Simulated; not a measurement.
# Ru/BeO/Pd, plane by plane

A film of BeO between Ru and Pd, with empty space beyond the electrodes. The atoms were relaxed with PBE.

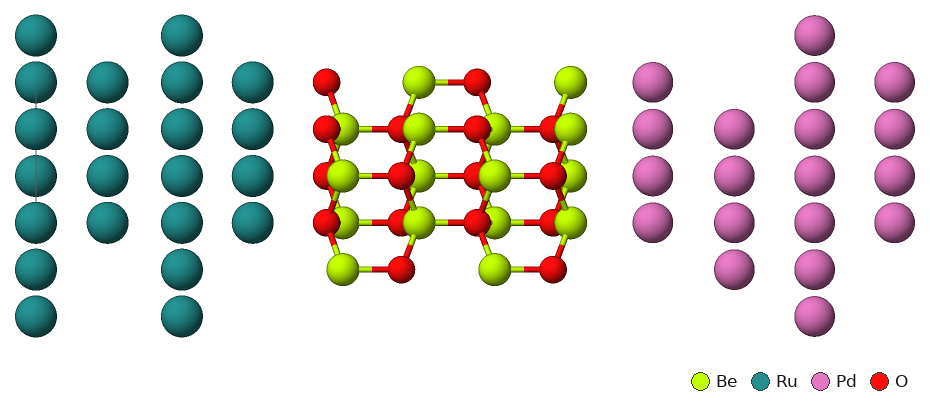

BeO has the wurtzite structure here. Left to right the picture shows four planes of Ru, eight planes that each hold Be or O, and four planes of Pd. From its first to its last plane the BeO film measures 7.09 Å. Next to it the electrodes' nearest planes stand 2.15 Å away on the left and 2.39 Å on the right. To share one net in the plane, the materials are stretched (+) or compressed (−) along the interface: BeO by +0.4 % and Pd by −2.4 %.

| plane | atoms | distance to the next (Å) |
| --- | --- | --- |
| 1 | 1 Ru | 2.08 |
| 2 | 1 Ru | 2.16 |
| 3 | 1 Ru | 2.06 |
| 4 | 1 Ru | 2.15 |
| 5 | 1 O | 0.48 |
| 6 | 1 Be | 1.70 |
| 7 | 1 O | 0.51 |
| 8 | 1 Be | 1.69 |
| 9 | 1 O | 0.51 |
| 10 | 1 Be | 1.69 |
| 11 | 1 O | 0.51 |
| 12 | 1 Be | 2.39 |
| 13 | 1 Pd | 2.37 |
| 14 | 1 Pd | 2.33 |
| 15 | 1 Pd | 2.32 |
| 16 | 1 Pd |  |

Run time: 49 s on 4 threads of Arm Neoverse V2, shared host (relaxation of atoms, PBE, BePdRuO, 16 atoms, k-mesh 12×12×1, cutoff 420 eV).
